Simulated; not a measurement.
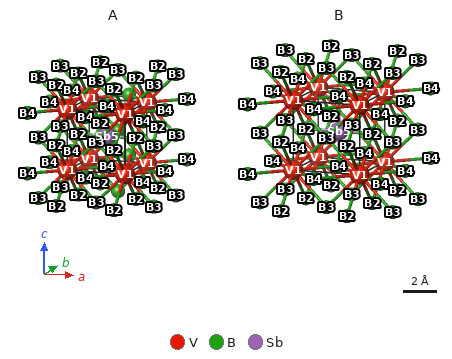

Two geometries of a crystal of VB$_{3}$Sb (built on the cubic perovskite type) (coarse preliminary run), drawn at one scale. One is the start of a relaxation, the other its converged end. A ball-and-stick model of the cell of the calculation, seen slightly off an axis.

Level of theory: DFT PBE, scalar-relativistic, plane waves, PAW. Settings: plane-wave cutoff 420 eV; k-point mesh 4 × 4 × 4; occupations gaussian; smearing width 0.1 eV; collinear spin; cell and atoms relaxed; force threshold 0.04 eV/Å; at most 70 steps.

Q: Which of the two is the end point?

A: Structure B is the relaxed one. Case: cubic perovskite type (Pm-3m, No. 221). No atom moves by more than 0.005 Å relative to the cell. The volume changes by +51.4 %, with a = b = c 3.850 → 4.420 Å (+14.8 %). Near-neighbour distances that change, for instance: V1–B2 2.722 → 3.126 Å, B2–Sb5 1.925 → 2.210 Å. The space group stays Pm-3m (No. 221). After 6 accepted moves (8 points after the start) the energy has fallen by 836 meV per atom. All forces vanish by symmetry, so only the cell relaxes. Pressure: 63.66 GPa at the start and 0.01 GPa at the end. The SCF was repeated twice at an unchanged geometry on a basis and grid sized afresh for the cell, which shifted the energy by 25.8 meV per atom at most.

Limits of the set-up: the k-point mesh is coarse for a cell with partly filled bands.

Cost: the PBE cell relaxation behind this (5 atoms in its input) took 23 s on one thread of Arm Neoverse V2, with a peak memory of 0.36 GiB. Command: `dft run input.yaml --threads 1 --pin off --max-ram 2560MiB --backend cpu --events-out ev --progress --plain --runs-dir out`. The host was shared, so the time is rough. The program was a development build.
